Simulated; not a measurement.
# Run report: ZnHO, geometry relaxation

The run: geometry relaxation of ZnHO (slab, 3 atoms in the cell). Method and program: DFT PBE+D3(BJ), scalar-relativistic, plane waves, PAW, PAW set soft_1.

The input holds or restrains some coordinates. Forces given for the steps count only the free coordinates.

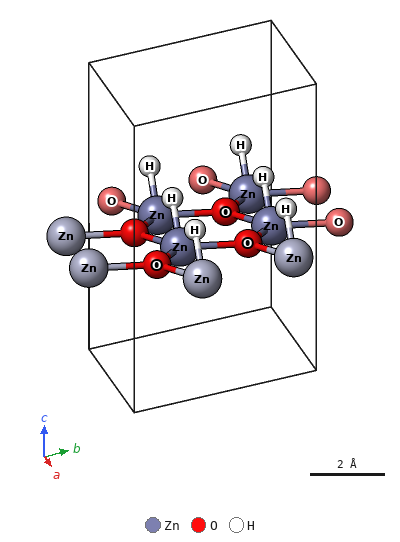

**Figure 1.** The starting structure (ball-and-stick view of the 2 × 2 repeat of the cell, with the vacuum cut short, seen slightly off an axis; neighbours outside the cell are drawn fainter). An atom can appear more than once, as a periodic image.

**Input**
```yaml
crystal:
  lattice:
    - [3.2718507662, 0.0, 0.0]
    - [-1.6359253831, 2.8335058809, 0.0]
    - [0.0, 0.0, 15.5]
  atoms:
    - { symbol: Zn, position: [0.3333333333, 0.6666666667, 0.2580645161] }
    - { symbol: O, position: [0.6666666667, 0.3333333333, 0.2580645161] }
    - { symbol: H, position: [1.0, 0.6666666667, 0.3277419355], spin: 1.0 }
basis:
  ecutwfc: 420
kpoints:
  mp_grid: { grid: [9, 9, 1] }
hamiltonian:
  xc: pbe
  pseudopotentials: { kind: paw, paw: { folder: soft_1 } }
  dispersion: d3bj
scf:
  occupations: { method: gaussian, width: 0.05 }
output:
  forces: true
  eigenvalues: true
  populations: true
magnetization:
  spin_polarized: true
relax:
  adjacent_minimum: "off"
  f_tol: 0.025
  max_steps: 30
  constraints: [{ sites: [] }, { sites: [2], fix: xy }]
efield:
  axis: 3
  dipole_correction: true
  ramp_width: 0.04
```

Run on 1 thread of Arm Neoverse V2, 24 GiB of memory available, shared host.

Launched with:
```bash
dft run input.yaml --threads 1 --pin off --max-ram 3072MiB --backend cpu --events-out ev --progress --plain --runs-dir out
```

**Log**
```
Error: invalid value for `relax.constraints`: `sites: []` names no atom of the resolved cell
```

**Outcome**

```tsv
quantity	value
outcome	refused by the program
```

**Diagnosis**

The program refused the input: “invalid value for `relax.constraints`: `sites: []` names no atom of the resolved cell”

Timing: the PBE+D3(BJ) relaxation behind this (3 atoms in its input) lasted 0.05 s of wall time on one thread of Arm Neoverse V2. The machine was shared, and the program was a development build.
